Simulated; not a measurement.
## 1T-VBrI bilayer, AB: dipole of the cell against applied field, fitted and tested on a withheld row

System: 1T-VBrI bilayer, AB, 2 I, 2 V and 2 Br in the cell. Cell as run: a = 3.917, b = 3.917, c = 27.384 Å, angles 90.0, 90.0, 120.0°, 6 atoms. From the study “1T-VBrI bilayer (AB) in a perpendicular field”.

Method: plane-wave DFT, PBE-D3(BJ), built-in PAW; response to a field along the normal, atoms held. The program's warnings: stability check not made and xc potential rough in thin density. Semilocal functionals give gaps that are too small, and excitons are not included. Spin-orbit coupling is left out, which matters for the bands of elements this heavy.

Results; the value marked ? is withheld:

| applied field (V/Å) | dipole of the cell (e·Å) |
| --- | --- |
| -0.2 | ? |
| -0.1 | -0.1241 |
| 0 | -0.0520 |
| 0.1 | 0.0203 |
| 0.2 | 0.0932 |
| 0.35 | 0.2041 |

Q: Choose a law, fit it, and give the withheld dipole of the cell (applied field = -0.2 V/Å).

**Law.** In a weak field the induced dipole is proportional to the field, so the points should lie on a straight line whose intercept is the permanent dipole. In symbols, p = c0 + c1 F, with dipole of the cell in e·Å.

**Fit.** Least squares on 5 rows: the means are 0.11 for F and 0.0283 for the value; the sums about the means are Sxx = 0.122 and Sxy = 0.08895. So c1 = Sxy/Sxx = 0.729098 and c0 = 0.0283 − c1 × 0.11 = -0.051901.

| applied field (V/Å) | computed | fit | computed − fit |
| --- | --- | --- | --- |
| -0.1 | -0.1241 | -0.12481 | 0.00071 |
| 0 | -0.0520 | -0.05190 | -0.00010 |
| 0.1 | 0.0203 | 0.02101 | -0.00071 |
| 0.2 | 0.0932 | 0.09392 | -0.00072 |
| 0.35 | 0.2041 | 0.20328 | 0.00082 |

The slope, 0.729 e Å²/V, is the response of the cell; times 14.40 eV Å it is a polarisability volume α of 10.5 Å³. Over the cell's area of 13.29 Å², 4πα/A = 9.93 Å, which in a slab model is d (1 − 1/ε).

**Prediction.** At applied field = -0.2 V/Å the law predicts -0.19772 e·Å. The computed value is -0.1960 e·Å, 0.00172 above the prediction (0.9 % of it). The row lies beyond the fitted rows, so this is an extrapolation. The miss is 2.6 times the rms residual of the fit, 0.00066.

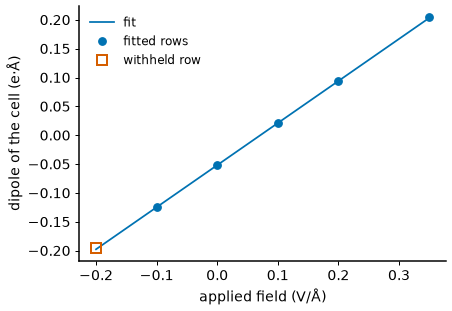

The rows, the fitted law and the withheld row.

Measured cost of this study's runs, whether or not they are used above (PBE-D3(BJ), spin-polarised, VIBr, 6 atoms, k-mesh 12×12×1, cutoff 420 eV), all on 4 threads of Arm Neoverse V1, shared host:

| run | runs | wall time |
| --- | --- | --- |
| SCF, bands and DOS | 2 | 76 to 77 s each |
| SCF and bands | 4 | 64 to 69 s each |

[Hosts, paths, dates, database ids (printed as entryN), source tags and the programs' standing remarks are cut or masked in the printed files.]

[Maps of the electrostatic potential energy from the program leave out the sawtooth potential of an applied field or a dipole correction, so their vacuum need not be flat; planar profiles and work functions include it.]
